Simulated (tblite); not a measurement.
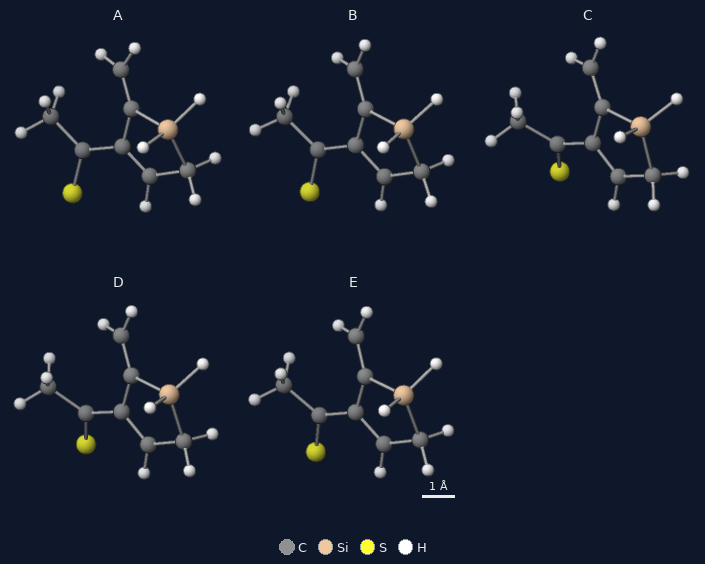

5 geometries from one relaxation of C₇H₁₀SSi, in shuffled order. A ball-and-stick model, seen from a free direction.

Computed with tblite 0.8.0, GFN2-xTB geometry optimisation, gas phase. 

**Order the frames from highest to lowest energy.**

A, B, E, D, C. They are steps 0, 28, 42, 51, 113, at +14.3 kcal/mol, +1.26 kcal/mol, +0.80 kcal/mol, +0.40 kcal/mol relative to the last. The energy falls by 14.3 kcal/mol in 113 geometry steps. The atom that moves furthest after the best rigid fit is the S atom (1.16 Å). Largest moves by element: S 1.16 Å, H 0.52 Å, C 0.34 Å, Si 0.13 Å. Near-neighbour distances that change, for instance: C–C 1.283 → 1.350 Å, C–H 1.132 → 1.089 Å, C–C 1.492 → 1.449 Å, C–C 1.294 → 1.330 Å. Bond angles that change, for instance: C–C–C 135.2° → 125.4°, H–C–H 112.8° → 106.1°, C–C–H 129.9° → 123.6°. Groups turn about C–C by about 30°, C–C by about 25°.

Timing: the GFN2-xTB geometry optimisation behind this (19 atoms in its input) took 1.8 s of wall time on one thread of Arm Neoverse N1, with a peak memory of 0.18 GiB. The host was shared with other jobs, which can slow a run.
